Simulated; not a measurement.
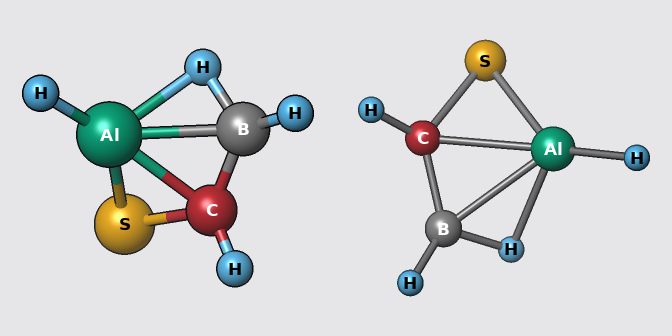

(Drawn from a calculation with the program.)

The same structure drawn twice, from different directions.

Description:

Formula CH₄AlBS. The point group is C1.

Cost: the PBE0-D4/def2-TZVP run behind this (8 atoms in its input) needed 24 s on 2 threads of Arm Neoverse V2. The host was shared, so the time is rough. The program was a development build.
